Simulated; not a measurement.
# C_i (6-fold void) (+1) in a 54-atom cell of SiC (F-43m)

One charge state (+1) of a self-interstitial in SiC (F-43m), run in a cell of 54 host atoms with 1 C put in.

Method: plane-wave PAW DFT, r2SCAN; relaxation and single points of a defect supercell at fixed charge in a uniform background.

### Step 1. Set-up

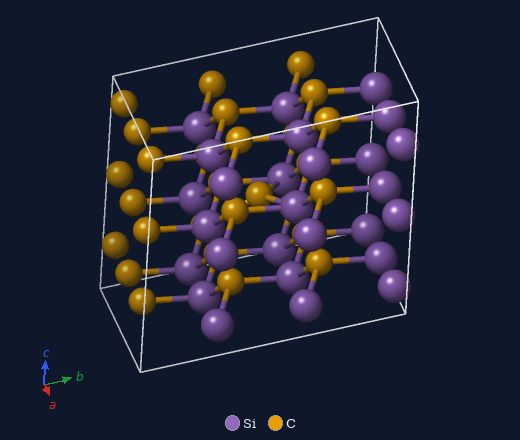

The starting structure, seen slightly off an axis (silicon purple, carbon orange). Bonds to atoms that aren't drawn are left out.

The cell holds 55 atoms: 27 Si and 28 C. Cell: a = 9.242 Å, b = 9.242 Å, c = 9.242 Å, α = 60.0°, β = 60.0°, γ = 60.0°. It derives from SiC (space group F-43m). Nearest the centre at fractional (0.208, 0.208, 0.708): C55 at 0.00 Å, C6 at 1.81 Å, Si23 at 1.81 Å, Si11 at 1.81 Å, C24 at 1.81 Å, C12 at 1.81 Å, Si29 at 1.81 Å, C22 at 2.83 Å. The cell carries charge +1.

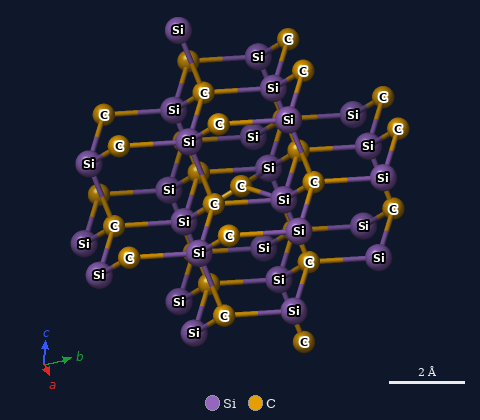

The atoms within 5 Å of the centre.

The host's dielectric constants go in as inputs: 7.06 for the electrons alone, 10.43 with the ions, computed on the host (DFPT, PBEsol, on the r2SCAN cell), and a cell off the functional's own equilibrium shifts the ionic part.

The cell's shortest repeat is 9.2 Å.

The run is spin-polarised, with the moment locked to 1 μB.

### Step 2. Relaxing the atoms, r2SCAN

Each atom starts 0.05 Å or so off its site in a random direction: a symmetric start keeps its symmetry, and would miss off-centre moves and Jahn–Teller distortions. Forces are taken on a 2×2×2 shifted mesh. The cell holds 1 electron fewer than the neutral one, with a uniform background that keeps it neutral on the whole. The electron count is odd, so at least one spin is unpaired; this run locks the moment at 1 μB.

Input file qp1_M1.relax/input.yaml:

```yaml
crystal:
  lattice:
    - [0.0, 6.53488873, 6.53488873]
    - [6.53488873, 0.0, 6.53488873]
    - [6.53488873, 6.53488873, 0.0]
  atoms:
    - { symbol: Si, position: [0.0, 0.0, 0.0] }
    - { symbol: C, position: [0.08333333, 0.08333333, 0.08333333] }
    - { symbol: Si, position: [0.0, 0.0, 0.33333333] }
    - { symbol: C, position: [0.08333333, 0.08333333, 0.41666667] }
    - { symbol: Si, position: [0.0, 0.0, 0.66666667] }
    - { symbol: C, position: [0.08333333, 0.08333333, 0.75] }
    - { symbol: Si, position: [0.0, 0.33333333, 0.0] }
    - { symbol: C, position: [0.08333333, 0.41666667, 0.08333333] }
    - { symbol: Si, position: [0.0, 0.33333333, 0.33333333] }
    - { symbol: C, position: [0.08333333, 0.41666667, 0.41666667] }
    - { symbol: Si, position: [0.0, 0.33333333, 0.66666667] }
    - { symbol: C, position: [0.08333333, 0.41666667, 0.75] }
    - { symbol: Si, position: [0.0, 0.66666667, 0.0] }
    - { symbol: C, position: [0.08333333, 0.75, 0.08333333] }
    - { symbol: Si, position: [0.0, 0.66666667, 0.33333333] }
    - { symbol: C, position: [0.08333333, 0.75, 0.41666667] }
    - { symbol: Si, position: [0.0, 0.66666667, 0.66666667] }
    - { symbol: C, position: [0.08333333, 0.75, 0.75] }
    - { symbol: Si, position: [0.33333333, 0.0, 0.0] }
    - { symbol: C, position: [0.41666667, 0.08333333, 0.08333333] }
    - { symbol: Si, position: [0.33333333, 0.0, 0.33333333] }
    - { symbol: C, position: [0.41666667, 0.08333333, 0.41666667] }
    - { symbol: Si, position: [0.33333333, 0.0, 0.66666667] }
    - { symbol: C, position: [0.41666667, 0.08333333, 0.75] }
    - { symbol: Si, position: [0.33333333, 0.33333333, 0.0] }
    - { symbol: C, position: [0.41666667, 0.41666667, 0.08333333] }
    - { symbol: Si, position: [0.33333333, 0.33333333, 0.33333333] }
    - { symbol: C, position: [0.41666667, 0.41666667, 0.41666667] }
    - { symbol: Si, position: [0.33333333, 0.33333333, 0.66666667] }
    - { symbol: C, position: [0.41666667, 0.41666667, 0.75] }
    - { symbol: Si, position: [0.33333333, 0.66666667, 0.0] }
    - { symbol: C, position: [0.41666667, 0.75, 0.08333333] }
    - { symbol: Si, position: [0.33333333, 0.66666667, 0.33333333] }
    - { symbol: C, position: [0.41666667, 0.75, 0.41666667] }
    - { symbol: Si, position: [0.33333333, 0.66666667, 0.66666667] }
    - { symbol: C, position: [0.41666667, 0.75, 0.75] }
    - { symbol: Si, position: [0.66666667, 0.0, 0.0] }
    - { symbol: C, position: [0.75, 0.08333333, 0.08333333] }
    - { symbol: Si, position: [0.66666667, 0.0, 0.33333333] }
    - { symbol: C, position: [0.75, 0.08333333, 0.41666667] }
    - { symbol: Si, position: [0.66666667, 0.0, 0.66666667] }
    - { symbol: C, position: [0.75, 0.08333333, 0.75] }
    - { symbol: Si, position: [0.66666667, 0.33333333, 0.0] }
    - { symbol: C, position: [0.75, 0.41666667, 0.08333333] }
    - { symbol: Si, position: [0.66666667, 0.33333333, 0.33333333] }
    - { symbol: C, position: [0.75, 0.41666667, 0.41666667] }
    - { symbol: Si, position: [0.66666667, 0.33333333, 0.66666667] }
    - { symbol: C, position: [0.75, 0.41666667, 0.75] }
    - { symbol: Si, position: [0.66666667, 0.66666667, 0.0] }
    - { symbol: C, position: [0.75, 0.75, 0.08333333] }
    - { symbol: Si, position: [0.66666667, 0.66666667, 0.33333333] }
    - { symbol: C, position: [0.75, 0.75, 0.41666667] }
    - { symbol: Si, position: [0.66666667, 0.66666667, 0.66666667] }
    - { symbol: C, position: [0.75, 0.75, 0.75] }
    - { symbol: C, position: [0.208333, 0.208333, 0.708333] }
  host:
    repeats: [3, 3, 3]
    atoms:
      - { symbol: Si, position: [0.0, 0.0, 0.0] }
      - { symbol: C, position: [0.25, 0.25, 0.25] }
total_charge: 1
basis:
  ecutwfc: 500
  xc_grid: 2
hamiltonian:
  xc: r2scan
  pseudopotentials: { kind: paw, paw: { folder: soft_1 } }
kpoints:
  mp_grid: { grid: [2, 2, 2], shift: [0.5, 0.5, 0.5] }
magnetization:
  spin_polarized: true
  initial_magnetization: 1
  spin_locking: { lock_magnetization: hard }
scf:
  occupations: { method: fixed }
  max_iter: 60
output:
  forces: true
  charged_corrections:
    epsilon: 7.06
    static_epsilon: 10.43
    defect_position: [0.208333, 0.208333, 0.708333]
relax:
  f_tol: 0.02
  max_steps: 80
  random_displacement: { amplitude: 0.05, seed: 6892 }
checkpoint:
  write: "../qp1_M1.relax.run"
  compress: false
  write_wavefunctions: true
  write_every: 100000
```

Started as:

```console
$ dft run input.yaml --threads 4 --pin off --max-ram 7536MiB --backend cpu --events-out ev --progress --plain --runs-dir out
```

Numbers of over 12 decimals in the logs are rounded to 6 here.

What it wrote:

```text
[... repeated set-up lines and file paths are left out, and long positions are rounded to six places ...]
Warning: This run holds its total moment fixed (magnetization.spin_locking.lock_magnetization: hard) and mixes its density by anderson or broyden (scf.mixing.algorithm, typed or taken by auto). [...]
Engine: dft, x86_64-unknown-linux-gnu
Pseudopotentials: kind: paw
Pseudopotential: Si, paw, valence charge 4, recommended cutoff 500 eV (meta_gga), soft_1/Si.paw
Pseudopotential: C, paw, valence charge 4, recommended cutoff 500 eV (meta_gga), soft_1/C.paw
Functional definition: r2SCAN
  parameter k0 = 0.174
  parameter k1 = 0.065
  parameter a1 = 4.9479
  exchange = r2scan_x(k0 = k0, k1 = k1, a1 = a1)
  correlation = r2scan_c
Crystal: 55 atoms, lattice volume = 558.142 Å³
Basis set: ecut = 500 eV, 14163 PW (Γ), exchange–correlation on 144×144×144 points (8 copies of the dense FFT grid, shifted against one another)
Bands: 165, of which v1, the nominal top of the filled ones, is band 110 counted from 1 (109 counted from 0)
Symmetry: 1 space group operations
k-points: 4 of 8 (time reversal used)
Non-local potential: Si, projectors of the file, l = 0: 2, l = 1: 2, l = 2: 1
Non-local potential: C, projectors of the file, l = 0: 2, l = 1: 2, l = 2: 1
PAW form: soft (Blöchl's): semilocal exchange-correlation on the pseudo side does not see the compensation charge
PAW frozen core: Si, regenerated for the run's functional (the file was generated under x = pbe(κ = 0.804, μ = 0.219515), c = pbe(β = 0.066725))
PAW frozen core: C, regenerated for the run's functional (the file was generated under x = pbe(κ = 0.804, μ = 0.219515), c = pbe(β = 0.066725))
PAW one-centre angular grid: Si, 302 points (default); XC on 160 Gauss nodes
PAW one-centre angular grid: C, 302 points (default); XC on 219 of its mesh's 2255 points in the sphere
Initial density: superposition of atomic densities (chi_scale 0.1, normalization cell)
Starting moments: Σ|m| = 1 μB on 55 of 55 sites
Initial wavefunctions: pseudopotential atomic-orbital guess
Functional: x = r2scan, c = r2scan; τ floored in thin density (d = 2e-4 eV/Å³)
SCF iter   1: F=—  HF=-24353.175877 eV  |F-HF|=—  |Δ(HF+E_count)|=         —  Δρ=7.30e-2 (↑7.30e-2 ↓7.29e-2)  dr2=1.46e2  dr2_τ=3.78e0  dr2_m=2.03e-1  M=1.000 μB ∫|m|=1.006 μB  β_m=1.20  ethr=3.10e-3  ⟨swp⟩=5.0  Hψ=4622  notcnv=0  defer=424
preconditioner: auto → Resta (q_TF=auto, 2.334 Å⁻¹)  ε∞=3.9  [insulator: Δε(μ)=0.695 eV  Ē_g=13.679 eV  n_scr=112 (ndim 8)  ℏωp=23.3 eV  f_vac=0.000  ε∞_Penn≈3.9]
spin=Collinear: Resta preconditioning applied to the charge; magnetization (m = ρ↑ − ρ↓) channel mixes plain (no charge-response kernel on spin).
SCF iter   2: F=—  HF=-24324.692976 eV  |F-HF|=—  |Δ(HF+E_count)|=    2.85e1  Δρ=4.27e-2 (↑4.25e-2 ↓4.27e-2)  dr2=4.87e1  dr2_τ=1.97e-1  dr2_m=7.04e-3  M=1.000 μB ∫|m|=1.117 μB  β_m=1.20  ethr=3.10e-3  ⟨swp⟩=3.4  Hψ=2321  notcnv=0  defer=424  κ⁻¹=1.0e0(r=1)
SCF iter   3: F=—  HF=-24315.411744 eV  |F-HF|=—  |Δ(HF+E_count)|=    9.28e0  Δρ=1.59e-2 (↑1.59e-2 ↓1.59e-2)  dr2=3.91e0  dr2_τ=1.82e-2  dr2_m=4.82e-3  M=1.000 μB ∫|m|=1.191 μB  β_m=1.20  ethr=3.10e-3  ⟨swp⟩=3.0  Hψ=2085  notcnv=0  defer=422  κ⁻¹=6.1e-2(r=2)
SCF iter   4: F=—  HF=-24315.841178 eV  |F-HF|=—  |Δ(HF+E_count)|=   4.29e-1  Δρ=1.05e-2 (↑1.05e-2 ↓1.05e-2)  dr2=1.41e0  dr2_τ=7.68e-3  dr2_m=3.92e-4  M=1.000 μB ∫|m|=1.141 μB  β_m=1.20  ethr=1.79e-3  ⟨swp⟩=3.0  Hψ=2051  notcnv=0  defer=426  κ⁻¹=3.5e-3(r=3)
SCF iter   5: F=—  HF=-24316.075365 eV  |F-HF|=—  |Δ(HF+E_count)|=   2.34e-1  Δρ=1.48e-3 (↑1.41e-3 ↓1.48e-3)  dr2=3.23e-2  dr2_τ=5.39e-4  dr2_m=1.78e-3  M=1.000 μB ∫|m|=1.112 μB  β_m=1.20  ethr=6.43e-4  ⟨swp⟩=2.8  Hψ=1816  notcnv=0  defer=426  κ⁻¹=1.5e-4(r=4)
SCF iter   6: F=—  HF=-24316.080350 eV  |F-HF|=—  |Δ(HF+E_count)|=   4.99e-3  Δρ=7.55e-4 (↑7.55e-4 ↓7.54e-4)  dr2=9.91e-3  dr2_τ=6.01e-5  dr2_m=6.41e-5  M=1.000 μB ∫|m|=1.118 μB  β_m=1.20  ethr=1.48e-5  ⟨swp⟩=3.1  Hψ=1826  notcnv=0  defer=428  κ⁻¹=1.0e-4(r=5)
SCF iter   7: F=—  HF=-24316.081368 eV  |F-HF|=—  |Δ(HF+E_count)|=   1.02e-3  Δρ=4.17e-4 (↑4.08e-4 ↓4.17e-4)  dr2=2.02e-3  dr2_τ=2.01e-5  dr2_m=4.94e-5  M=1.000 μB ∫|m|=1.121 μB  β_m=1.20  ethr=4.52e-6  ⟨swp⟩=3.0  Hψ=2258  notcnv=0  defer=428  κ⁻¹=1.8e-5(r=6)
SCF iter   8: F=—  HF=-24316.082010 eV  |F-HF|=—  |Δ(HF+E_count)|=   6.42e-4  Δρ=2.53e-4 (↑2.47e-4 ↓2.53e-4)  dr2=7.99e-4  dr2_τ=5.50e-6  dr2_m=6.31e-6  M=1.000 μB ∫|m|=1.119 μB  β_m=1.20  ethr=9.21e-7  ⟨swp⟩=2.1  Hψ=1803  notcnv=0  defer=428  κ⁻¹=3.6e-6(r=7)
SCF iter   9: F=—  HF=-24316.082370 eV  |F-HF|=—  |Δ(HF+E_count)|=   3.60e-4  Δρ=4.99e-5 (↑4.91e-5 ↓4.99e-5)  dr2=4.32e-5  dr2_τ=5.15e-7  dr2_m=1.66e-6  M=1.000 μB ∫|m|=1.118 μB  β_m=1.20  ethr=3.65e-7  ⟨swp⟩=2.0  Hψ=1801  notcnv=0  defer=428  κ⁻¹=3.7e-7(r=8)
SCF iter  10: F=—  HF=-24316.082387 eV  |F-HF|=—  |Δ(HF+E_count)|=   1.67e-5  Δρ=2.51e-5 (↑2.51e-5 ↓2.40e-5)  dr2=1.11e-5  dr2_τ=5.24e-8  dr2_m=1.61e-7  M=1.000 μB ∫|m|=1.118 μB  β_m=1.20  ethr=4.57e-9  ⟨swp⟩=4.0  Hψ=3867  notcnv=0  κ⁻¹=1.5e-7(r=8)
SCF iter  11: F=-24316.082384 eV  HF=-24316.082384 eV  |F-HF|=4.70e-7  |Δ(HF+E_count)|=   2.64e-6  Δρ=1.19e-5 (↑1.11e-5 ↓1.19e-5)  dr2=2.10e-6  dr2_τ=1.44e-8  dr2_m=4.24e-8  M=1.000 μB ∫|m|=1.118 μB  ethr=4.57e-9  ⟨swp⟩=4.0  Hψ=3660  notcnv=0
SCF 1 converged in 11 iterations: F = -24316.082384 eV  dr2 = 2.10e-6
  greatest PAW one-centre occupation: 0.800 electrons in one spin orbital (limit 2), on the C atom at site 54 (counted from 0), in its partial waves of l = 0
relax step   1: F+E_penalty+E_count = -24316.08238377 eV  Δ(F+E_penalty+E_count) = +0.000e0 eV  max|allowed force component| = 5.248e0 eV/Å  Δτ_max = 0.0000 Å  (11 SCF iters, dr2 threshold 1.00e-5 eV, accepted)
[... the SCF cycles and remarks between the steps are left out from here to the last step ...]
relax step   2: F+E_penalty+E_count = -24318.54841734 eV  Δ(F+E_penalty+E_count) = -2.466e0 eV  max|allowed force component| = 2.781e0 eV/Å  Δτ_max = 0.0957 Å  (7 SCF iters, dr2 threshold 1.00e-4 eV, accepted)
relax step   3: F+E_penalty+E_count = -24320.02127781 eV  Δ(F+E_penalty+E_count) = -1.473e0 eV  max|allowed force component| = 2.346e0 eV/Å  Δτ_max = 0.2000 Å  (8 SCF iters, dr2 threshold 1.00e-4 eV, accepted)
relax step   4: F+E_penalty+E_count = -24320.07306541 eV  Δ(F+E_penalty+E_count) = -5.179e-2 eV  max|allowed force component| = 1.490e0 eV/Å  Δτ_max = 0.1955 Å  (8 SCF iters, dr2 threshold 1.00e-4 eV, accepted)
[...]
relax step  14: F+E_penalty+E_count = -24320.42401367 eV  Δ(F+E_penalty+E_count) = +1.067e-2 eV  max|allowed force component| = 3.317e-1 eV/Å  Δτ_max = 0.0586 Å  (7 SCF iters, dr2 threshold 1.54e-5 eV, rejected (line search))
relax step  15: F+E_penalty+E_count = -24320.43687670 eV  Δ(F+E_penalty+E_count) = -2.194e-3 eV  max|allowed force component| = 4.833e-2 eV/Å  Δτ_max = 0.0286 Å  (10 SCF iters, accepted)
relax step  16: F+E_penalty+E_count = -24320.43729633 eV  Δ(F+E_penalty+E_count) = -4.196e-4 eV  max|allowed force component| = 4.661e-2 eV/Å  Δτ_max = 0.0295 Å  (10 SCF iters, accepted)
relax step  17: F+E_penalty+E_count = -24320.43755107 eV  Δ(F+E_penalty+E_count) = -2.547e-4 eV  max|allowed force component| = 3.649e-2 eV/Å  Δτ_max = 0.0086 Å  (8 SCF iters, accepted)
relax step  18: F+E_penalty+E_count = -24320.43771381 eV  Δ(F+E_penalty+E_count) = -1.627e-4 eV  max|allowed force component| = 1.097e-2 eV/Å  Δτ_max = 0.0078 Å  (6 SCF iters, dr2 threshold 8.16e-7 eV, accepted)
iter 1 solved again at ethr=1.07e-10 eV; its pass at ethr=3.10e-3 eV (dr2=2.34e-7 eV) is discarded
SCF iter   1: F=—  HF=-24320.437714 eV  |F-HF|=—  |Δ(HF+E_count)|=         —  Δρ=4.11e-6 (↑4.11e-6 ↓4.11e-6)  dr2=2.34e-7  dr2_τ=1.38e-9  dr2_m=1.44e-9  M=1.000 μB ∫|m|=1.175 μB  β_m=1.20  ethr=1.07e-10  ⟨swp⟩=1.0  Hψ=3104  notcnv=0  defer=409
SCF iter   2: F=—  HF=-24320.437714 eV  |F-HF|=—  |Δ(HF+E_count)|=   4.75e-8  Δρ=3.06e-6 (↑3.06e-6 ↓3.06e-6)  dr2=1.29e-7  dr2_τ=6.55e-10  dr2_m=1.29e-10  M=1.000 μB ∫|m|=1.175 μB  β_m=1.20  ethr=1.07e-10  ⟨swp⟩=1.0  Hψ=927  notcnv=0  defer=409  κ⁻¹=1.0e0(r=1)
SCF iter   3: F=-24320.437714 eV  HF=-24320.437714 eV  |F-HF|=7.14e-9  |Δ(HF+E_count)|=   6.74e-8  Δρ=8.65e-7 (↑8.65e-7 ↓8.22e-7)  dr2=1.08e-8  dr2_τ=1.27e-10  dr2_m=2.38e-10  M=1.000 μB ∫|m|=1.175 μB  ethr=4.57e-11  ⟨swp⟩=4.0  Hψ=3735  notcnv=0
SCF 19 converged in 3 iterations: F = -24320.437714 eV  dr2 = 1.08e-8
relax step  19: F+E_penalty+E_count = -24320.43771385 eV  Δ(F+E_penalty+E_count) = -4.254e-8 eV  max|allowed force component| = 1.116e-2 eV/Å  Δτ_max = 0.0000 Å  (3 SCF iters, accepted)
NSCF: frozen V_eff on 4 k-points
the band table was solved once a step of the walk had ended and its energy, with any forces and stress, was formed, with the checks that follow a solve (7621 applications of the Hamiltonian). They found nothing against the state; [...]
iter 1 solved again at ethr=4.94e-12 eV; its pass at ethr=3.10e-3 eV (dr2=1.08e-8 eV) is discarded
SCF iter   1: F=—  HF=-24320.437714 eV  |F-HF|=—  |Δ(HF+E_count)|=         —  Δρ=8.64e-7 (↑8.64e-7 ↓8.22e-7)  dr2=1.08e-8  dr2_τ=1.27e-10  dr2_m=2.38e-10  M=1.000 μB ∫|m|=1.175 μB  β_m=1.20  ethr=4.94e-12  ⟨swp⟩=1.0  Hψ=3672  notcnv=0
SCF iter   2: F=-24320.437714 eV  HF=-24320.437714 eV  |F-HF|=4.31e-9  |Δ(HF+E_count)|=   3.92e-9  Δρ=6.35e-7 (↑6.35e-7 ↓6.29e-7)  dr2=6.28e-9  dr2_τ=2.82e-11  dr2_m=1.87e-11  M=1.000 μB ∫|m|=1.175 μB  ethr=4.94e-12  ⟨swp⟩=3.0  Hψ=2361  notcnv=0
SCF 20 converged in 2 iterations: F = -24320.437714 eV  dr2 = 6.28e-9
NSCF: frozen V_eff on 4 k-points
the band table was solved once a step of the walk had ended and its energy, with any forces and stress, was formed, with the checks that follow a solve (4898 applications of the Hamiltonian). They found nothing against the state; [...]
SCF converged after 2 iterations
Stability not checked: this state was not tested for a lower state beside it, because the mixer in use, unlike msr1, does not test its closes by its own steps (another_mixer; see scf.mixing.algorithm and scf.lower_state_search)
Magnetization: 1.0000 μB (110.0000 up, 109.0000 down)
Absolute magnetization: 1.1776 μB (∫|ρ↑−ρ↓|, with the PAW one-centre terms)
Spin contamination: 0.0071 ħ² per cell (⟨S²⟩ above its minimum at these occupations)
Per-site moments (μB) at R_I (Å): [(0.00361253, 0.763573), (0.00266666, 0.772511), (0.000777732, 0.773256), [... 52 left out ...]
Free energy (F): -24320.437714 eV
Harris-Foulkes:  -24320.437714 eV  (|F-HF|=4.31e-9)
Internal energy: -24320.437714 eV  (E = F + TS)
E sigma→0 (E₀):  -24320.437714 eV
Fermi energy:    10.226571 (↑ 10.226571, ↓ 9.814583) eV
--- Per-component energies (eV) ---
  E_band       = 712.750343
  E_kinetic    = 3695.530150
  E_local      = -2688.021367  (includes V_loc(G=0)·N_el)
  E_nonlocal   = 1209.729234
  E_hartree    = 919.850373
  E_xc         = -2777.991513
  E_vxc        = -3234.766454  (∫ρ·V_xc dr)
  E_paw        = -16838.810917  (= ΣΔE_a)
  E_vpaw       = -260.437459  (= ΣTr[D̂ρ^β])
  E_aug_tail   = 0.000400  (compensation charges beyond the density's cutoff)
  E_vtau       = 151.015135  (kinetic-family band-sum trace: ∫τ·v_τ [+ j·A + Jᵃ·Aᵃ] dr)
  E_ewald      = -7837.966712
  E_core_change = -2.757362  (= ΣΔE_core)
  E_smearing   = -0.000000  (= −TS)
  E_closure    = 0.000000  (closes the sum)
  E_deformation_potential = 18.297467  (in the stress; not in F)
  Σ components = -24320.437714   (vs F -24320.437714, Δ=0.00e0)
--- Forces (eV/Å), atoms counted from 1 ---
  atom   1  Si     0.00168372     0.00261851    -0.00045703
  atom   2  C     -0.00064338    -0.00119131     0.00030980
  [... 3 atoms left out ...]
  atom   6  C     -0.00056176    -0.00158607    -0.00014465
  [... 3 atoms left out ...]
  atom  10  C      0.00010991    -0.00229530     0.00127571
  atom  11  Si    -0.00053453    -0.00074877    -0.00040812
  atom  12  C      0.00343187    -0.00206473     0.00359625
  [... 9 atoms left out ...]
  atom  22  C     -0.00109707    -0.00109742    -0.00209829
  atom  23  Si     0.00713499    -0.00554498     0.00019223
  atom  24  C     -0.00089702     0.00013739     0.00056052
  [... 4 atoms left out ...]
  atom  29  Si     0.00141318     0.00165377    -0.00260436
  [... 25 atoms left out ...]
  atom  55  C     -0.01110106     0.00633482    -0.00494082
  max |Σ_I F_I| component: 5.96e-3 eV/Å
--- Charged-cell corrections in eV (Makov–Payne, q = +1.000 e, ε = 10.430) ---
  F (periodic)     = -24320.437714  (uncorrected; the corrections below are reported, never added to it)
  E_corr1          = +0.242156  (monopole, q²α_M/2εL)
  F Makov-Payne    = -24320.195558  (F + E_corr1; no measured alignment; for a localised charge, not one spread in a band: unchecked)
  no potential alignment in this run, which stands beside a crystal: run the host's input off dft write-host-input, and read the two finished runs by dft place-levels (neither reads a slab, a wire or a sheet, whose cell leaves a vacuum)
--- Band table (eV; the first three rows and the last of 8) ---
  k-point 0 ↑: bands = ["-7.8998", "-6.2337", "-5.4021", "-5.0880", [... 157 left out ...] "18.3077", "18.3798", "18.4724", "18.5361"]
  k-point 1 ↑: bands = ["-7.8731", "-6.0575", "-5.6811", "-5.4175", [... 157 left out ...] "18.1944", "18.2221", "18.3012", "18.3730"]
  [... further k-points left out ...]
--- Relaxed structure (19 steps of the walk, 18 accepted, 0 SCFs on fresh bases) ---
  F+E_penalty+E_count = -24320.43771385 eV   max|allowed force component| = 1.116e-2 eV/Å
  atoms:
    - { symbol: Si, position: [-0.002989, -0.002859, 0.011974] }
    - { symbol: C, position: [0.078832, 0.086447, 0.089107] }
    [... 3 atoms left out ...]
    - { symbol: C, position: [0.077351, 0.089080, 0.766948] }
    [... 3 atoms left out ...]
    - { symbol: C, position: [0.082804, 0.417478, 0.417123] }
    - { symbol: Si, position: [0.001411, 0.346007, 0.664268] }
    - { symbol: C, position: [0.071141, 0.433593, 0.757257] }
    [... 9 atoms left out ...]
    - { symbol: C, position: [0.432947, 0.078029, 0.394321] }
    - { symbol: Si, position: [0.383016, -0.030519, 0.629221] }
    - { symbol: C, position: [0.394126, 0.086383, 0.760233] }
    [... 4 atoms left out ...]
    - { symbol: Si, position: [0.321119, 0.343233, 0.665621] }
    [... 25 atoms left out ...]
    - { symbol: C, position: [0.230199, 0.155433, 0.692716] }
```

Run time: 16 min. Hardware: 4 threads of Intel Xeon Platinum 8259CL at 2.50GHz (Skylake/Cascade Lake), shared host; peak memory 3.3 GiB; 58 min of CPU time.

[end of part 1 of 2]

[Logs are printed without paths, hosts, clocks, repeated set-up lines and the standing remarks that a program may print on its own settings, such as how far it seeks lower states.]

[Hosts, paths, dates, database ids (printed as entryN), source tags and the programs' standing remarks are cut or masked in the printed files.]

[A defect's name tells the site on which it was built; relaxed atoms can leave that site.]

[For some hosts the program warned that the k-mesh of the response run may be too coarse for force constants and the static dielectric constant; such warnings are not shown here.]
